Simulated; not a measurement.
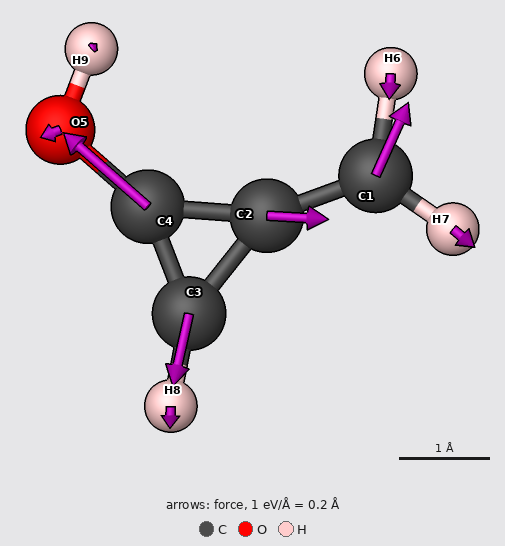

Starting geometry of C₄H₄O (coarse preliminary run) with the computed forces as purple arrows. The picture is a ball-and-stick view, seen from a free direction.

The start comes from a force field.

Computed with RKS PBE-D4/def2-SVP. Settings: force threshold 0.03 eV/Å; at most 200 steps.

> What follows when this structure is relaxed?

It isn't relaxed: the largest force vector, on C4, is 6.49 eV/Å. The final displacements follow the starting forces only in part (cosine between the two patterns 0.47). The energy falls by 0.718 eV in 6 accepted moves (8 points after the start). The largest force component goes from 4 to 0.0026 eV/Å. The line search rejected the trial steps at points 3, 6 of the run, counted from 0. H9 moves most after the best rigid fit: 0.16 Å. Largest moves by element: H 0.16 Å, O 0.12 Å, C 0.11 Å. Some distances before and after: C2–C4 1.333 → 1.439 Å, C2–C3 1.395 → 1.468 Å, C1–H6 1.157 → 1.099 Å, C3–C4 1.280 → 1.336 Å. Bond angles that change, for instance: C2–C4–O5 142.5° → 150.0°, C3–C4–O5 151.4° → 146.3°, C2–C1–H7 125.6° → 120.9°. Cost: 11 s on 2 threads of Arm Neoverse V2 (shared host).
